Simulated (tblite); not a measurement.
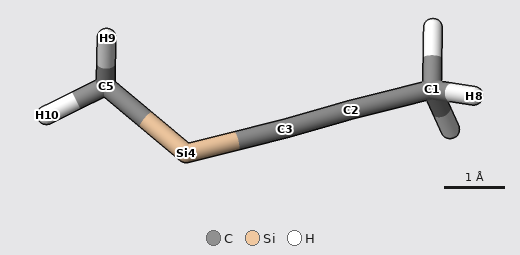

Figure 1. The input geometry (stick view, seen at a tilt; atoms are numbered from 1 in the order of the input).

## Run report: C4H5Si (charge +1), geometry relaxation

The run: geometry relaxation of C4H5Si, charge +1, SMILES C=[Si+]C#CC. Method and program: GFN2-xTB geometry optimisation, gas phase (tblite 0.8.0).

Input:
```
{"job": {"kind": "relax", "xc": "GFN2-xTB", "basis": "xTB"}, "charge": 1, "multiplicity": 1}
C      3.748400    -0.206900    -0.125200
C      2.319300     0.014800     0.087800
C      1.147600     0.166100     0.315000
Si    -0.591200     0.434100     0.556300
C     -1.384300     1.903600    -0.122800
H      4.184400     0.685800    -0.584500
H      3.873900    -1.054100    -0.807900
H      4.255900    -0.422300     0.833200
H     -1.154800     2.754700     0.534300
H     -2.482400     1.799900    -0.203900
```

The first line tells a small driver script what to run in tblite; the rest is the geometry in Å.

Hardware: 1 CPU thread, shared host.

Command:
```bash
OMP_NUM_THREADS=1 python <driver script> task.json out
```

Log:
```
step      E/eV     max force
  0    -333.19718    3.026
  1    -333.27575    3.762
  2    -333.38803    1.950
  3    -333.46306    1.194
  4    -333.55526    1.013
  5    -333.64565    1.128
  6    -333.73083    0.876
  7    -333.77777    0.828
  8    -333.82414    0.590
  9    -333.86510    0.521
 10    -333.89759    0.516
 11    -333.93603    0.754
 12    -333.95613    0.612
 13    -333.96690    0.464
 14    -333.97993    0.374
 15    -334.00033    0.502
 16    -334.02557    0.706
 17    -334.03594    0.406
 18    -334.04484    0.325
 19    -334.05247    0.382
 20    -334.06073    0.360
 21    -334.06714    0.281
 22    -334.07300    0.323
 23    -334.07979    0.320
 24    -334.08951    0.359
 25    -334.10540    0.557
 26    -334.12450    0.774
 27    -334.14221    0.405
 28    -334.15462    0.474
 29    -334.15974    0.515
 30    -334.16604    0.319
 31    -334.17746    0.262
 32    -334.18578    0.287
 33    -334.19782    0.310
 34    -334.20486    0.224
 35    -334.21112    0.212
 36    -334.21497    0.275
 37    -334.21721    0.215
 38    -334.21933    0.141
 39    -334.22112    0.166
 40    -334.22186    0.085
 41    -334.22212    0.071
 42    -334.22223    0.031
 43    -334.22234    0.026
 44    -334.22246    0.022
 45    -334.22252    0.023
 46    -334.22259    0.021
 47    -334.22265    0.023
 48    -334.22270    0.016
 49    -334.22273    0.015
 50    -334.22276    0.016
 51    -334.22279    0.018
 52    -334.22282    0.017
 53    -334.22285    0.016
 54    -334.22288    0.017
 55    -334.22292    0.019
 56    -334.22298    0.027
 57    -334.22308    0.035
 58    -334.22319    0.031
 59    -334.22327    0.022
 60    -334.22332    0.014
 61    -334.22336    0.015
 62    -334.22338    0.012
 63    -334.22340    0.010
```

Trajectory as extended XYZ (Å, eV, eV/Å), 10 of the 64 frames kept, from step=0 to step=63:
```
10
Properties=species:S:1:pos:R:3:forces:R:3 step=0 energy=-333.19718
C     3.7484   -0.2069   -0.1252   -1.1100   0.2730   0.2620
C     2.3193    0.0148    0.0878    2.9340  -0.7000  -0.2450
C     1.1476    0.1661    0.3150   -0.5590  -0.5350   0.2730
Si   -0.5912    0.4341    0.5563   -0.3220   1.6970  -0.7690
C    -1.3843    1.9036   -0.1228   -0.8610  -1.1500   1.4150
H     4.1844    0.6858   -0.5845   -0.0320  -0.1460   0.1060
H     3.8739   -1.0541   -0.8079   -0.0260   0.1300   0.1380
H     4.2559   -0.4223    0.8332   -0.3180   0.1240  -0.4340
H    -1.1548    2.7547    0.5343   -0.0770  -0.0260  -0.3050
H    -2.4824    1.7999   -0.2039    0.3720   0.3330  -0.4410
10
Properties=species:S:1:pos:R:3:forces:R:3 step=7 energy=-333.77777
C     3.7863   -0.2118   -0.1414    0.0930  -0.1640   0.1700
C     2.4224   -0.0772    0.1300   -0.8150   0.1290  -0.0680
C     1.2252   -0.0952    0.3745   -0.1890   0.0750   0.1350
Si   -0.3902    0.6767    0.4085   -0.1360   0.1460  -0.5220
C    -1.6234    1.8728    0.1320    0.0170   0.2990   0.0780
H     4.1881    0.6980   -0.5809    0.0600  -0.0200  -0.0590
H     3.8927   -1.0591   -0.8097    0.3680  -0.1220  -0.1820
H     4.2506   -0.4122    0.8151    0.5760  -0.1060   0.1400
H    -1.2163    2.8252    0.4887   -0.5940   0.0310  -0.1210
H    -2.6189    1.8586   -0.3345    0.6190  -0.2670   0.4260
10
Properties=species:S:1:pos:R:3:forces:R:3 step=14 energy=-333.97993
C     3.7862   -0.2554   -0.1111    0.2560  -0.0460  -0.0730
C     2.4061   -0.1282    0.1256   -0.2390  -0.0840   0.1100
C     1.2054   -0.1150    0.3804    0.1380   0.1620  -0.2800
Si   -0.3448    0.7721    0.2516    0.0090   0.2350   0.1440
C    -1.6497    1.9201    0.2222   -0.1700   0.1230  -0.0420
H     4.1705    0.6543   -0.5619   -0.0220   0.2880  -0.0770
H     3.9855   -1.0597   -0.8074   -0.0050  -0.3320  -0.1720
H     4.3522   -0.4339    0.7940    0.0380  -0.0980   0.3300
H    -1.3995    2.9474    0.4801   -0.1070  -0.1250  -0.0150
H    -2.5951    1.7740   -0.2911    0.1030  -0.1210   0.0740
10
Properties=species:S:1:pos:R:3:forces:R:3 step=21 energy=-334.06714
C     3.8324   -0.3278   -0.0940   -0.0590   0.0400  -0.0490
C     2.4393   -0.1906    0.1132    0.2430   0.0220  -0.0180
C     1.2406    0.0157    0.2202   -0.1360   0.1120   0.0770
Si   -0.2883    0.9464    0.2406   -0.0110   0.0240  -0.0270
C    -1.6970    1.9647    0.2672    0.0420  -0.1540  -0.0140
H     4.1307    0.6268   -0.5338    0.2780  -0.0130  -0.0400
H     4.0528   -1.1257   -0.8026    0.0010  -0.0660   0.0390
H     4.3940   -0.4883    0.8276   -0.1370  -0.0570  -0.0120
H    -1.5956    3.0178    0.4828   -0.0450   0.0760   0.0430
H    -2.5921    1.6368   -0.2389   -0.1760   0.0170   0.0000
10
Properties=species:S:1:pos:R:3:forces:R:3 step=28 energy=-334.15462
C     3.8817   -0.3697   -0.1163   -0.0830  -0.1500   0.0900
C     2.4957   -0.0762    0.0163   -0.3260   0.2750  -0.0320
C     1.3201    0.2543    0.1600    0.4660  -0.0450  -0.0740
Si   -0.2842    1.0727    0.2306   -0.0040   0.0730  -0.1280
C    -1.7831    1.9658    0.2430    0.1130  -0.0860   0.0020
H     4.4021    0.4950   -0.5339   -0.0740   0.0250   0.0220
H     4.0924   -1.2297   -0.7553   -0.2710   0.0270  -0.0730
H     4.3051   -0.6003    0.8612    0.0030   0.0630   0.1250
H    -1.8062    3.0154    0.5229    0.0480  -0.1490   0.0060
H    -2.7068    1.5485   -0.1461    0.1260  -0.0330   0.0620
10
Properties=species:S:1:pos:R:3:forces:R:3 step=35 energy=-334.21112
C     3.8913   -0.4125   -0.0984   -0.0910   0.0690  -0.0220
C     2.5611    0.0701   -0.0547    0.0230   0.0070   0.1170
C     1.4272    0.5056    0.0630   -0.1400   0.0050  -0.0850
Si   -0.2269    1.1952    0.1412   -0.1520   0.1470   0.0190
C    -1.8000    1.9372    0.2134    0.0180  -0.0090   0.0110
H     4.5391    0.3698   -0.4977    0.0610  -0.0510  -0.0260
H     3.9529   -1.2959   -0.7374    0.0360   0.0320   0.0640
H     4.2127   -0.6578    0.9158    0.0590  -0.0760  -0.0570
H    -1.9269    2.9507    0.5755    0.0910  -0.0280   0.0000
H    -2.7138    1.4132   -0.0383    0.0940  -0.0950  -0.0220
10
Properties=species:S:1:pos:R:3:forces:R:3 step=42 energy=-334.22223
C     3.8819   -0.4184   -0.0885   -0.0020   0.0170   0.0090
C     2.5683    0.1072   -0.0433    0.0310  -0.0010  -0.0030
C     1.4412    0.5744    0.0012   -0.0060  -0.0100  -0.0040
Si   -0.2116    1.2580    0.1119   -0.0240   0.0050   0.0160
C    -1.8079    1.9362    0.2143    0.0190  -0.0110  -0.0010
H     4.5665    0.3310   -0.4905    0.0000  -0.0200  -0.0090
H     3.9162   -1.3070   -0.7216   -0.0160   0.0220   0.0040
H     4.2053   -0.6880    0.9184    0.0130  -0.0150  -0.0010
H    -1.9584    2.9399    0.5893   -0.0230  -0.0030  -0.0100
H    -2.6848    1.3425   -0.0090    0.0060   0.0170  -0.0010
10
Properties=species:S:1:pos:R:3:forces:R:3 step=49 energy=-334.22273
C     3.8838   -0.4158   -0.0869    0.0020   0.0020  -0.0070
C     2.5710    0.1112   -0.0376    0.0020  -0.0010   0.0020
C     1.4380    0.5647    0.0037    0.0070   0.0090   0.0100
Si   -0.2124    1.2550    0.1162   -0.0040   0.0010   0.0070
C    -1.8071    1.9364    0.2171   -0.0020  -0.0050   0.0000
H     4.5702    0.3288   -0.4946   -0.0050  -0.0060   0.0080
H     3.9089   -1.3019   -0.7237   -0.0050  -0.0010   0.0040
H     4.2125   -0.6912    0.9171    0.0030   0.0010  -0.0140
H    -1.9638    2.9416    0.5850    0.0040   0.0060  -0.0020
H    -2.6843    1.3471   -0.0139   -0.0030  -0.0070  -0.0080
10
Properties=species:S:1:pos:R:3:forces:R:3 step=56 energy=-334.22298
C     3.8835   -0.4157   -0.0885    0.0170  -0.0070  -0.0070
C     2.5731    0.1158   -0.0331   -0.0150   0.0000   0.0200
C     1.4404    0.5696    0.0161    0.0060  -0.0010   0.0090
Si   -0.2135    1.2529    0.1253   -0.0060   0.0220  -0.0040
C    -1.8093    1.9341    0.2184    0.0230  -0.0140  -0.0010
H     4.5723    0.3260   -0.4965   -0.0050   0.0040  -0.0110
H     3.8998   -1.3009   -0.7269    0.0040   0.0020   0.0000
H     4.2198   -0.6948    0.9118   -0.0160  -0.0010  -0.0030
H    -1.9646    2.9425    0.5787   -0.0040  -0.0050  -0.0030
H    -2.6848    1.3462   -0.0230   -0.0030   0.0010  -0.0010
10
Properties=species:S:1:pos:R:3:forces:R:3 step=63 energy=-334.22340
C     3.8831   -0.4182   -0.0913   -0.0030   0.0000   0.0000
C     2.5752    0.1180   -0.0168   -0.0010  -0.0010  -0.0090
C     1.4469    0.5812    0.0417   -0.0010  -0.0020   0.0030
Si   -0.2087    1.2624    0.1356    0.0020  -0.0010   0.0030
C    -1.8106    1.9279    0.2268   -0.0030   0.0040   0.0010
H     4.5675    0.3239   -0.5058    0.0030   0.0010   0.0000
H     3.8885   -1.3001   -0.7343   -0.0020   0.0000  -0.0010
H     4.2297   -0.7042    0.9031   -0.0010   0.0020   0.0040
H    -1.9745    2.9430    0.5634   -0.0020   0.0000  -0.0010
H    -2.6803    1.3421   -0.0398    0.0090  -0.0030  -0.0010
```

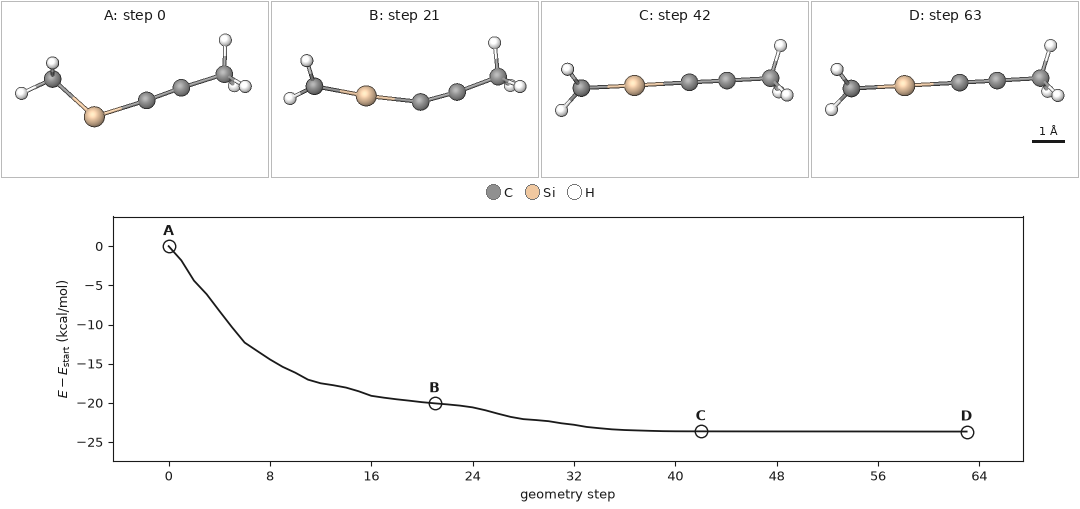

Figure 2. Frames of the relaxation (ball-and-stick view, seen at a tilt) above the curves, on which the letters mark them (steps are counted from 0).

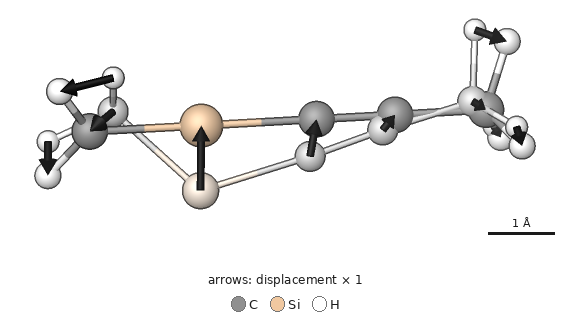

Figure 3. Start (faint) and end (solid) with the displacements as black arrows, at true length (ball-and-stick view, seen at a tilt). The two geometries are laid on each other by the best rigid fit. The atom that moves furthest after the best rigid fit is Si4 (1.00 Å). By element the largest moves are Si 1.00 Å, H 0.85 Å, C 0.58 Å. Among the contacts that change: Si4–C5 1.803 → 1.737 Å, C1–C2 1.462 → 1.416 Å, C5–H10 1.106 → 1.082 Å, C2–C3 1.203 → 1.221 Å. Among the angles that change: C3–Si4–C5 120.2° → 179.8°, Si4–C5–H9 108.3° → 121.0°, H9–C5–H10 108.9° → 117.6°. Over 63 geometry steps the energy falls by 23.7 kcal/mol. Largest force component: 2.9 eV/Å at the start, 0.009 eV/Å at the end. (Atoms are counted from 1 in the order of the input.)

Summary:

| quantity | value |
| --- | --- |
| outcome | converged |
| total energy | −334.2234 eV |
| peak memory | 0.37 GiB |

Run time: the GFN2-xTB geometry optimisation behind this (10 atoms in its input) needed 0.4 s (wall time) on one thread of Intel Xeon Platinum 8259CL. The machine was shared with other jobs.
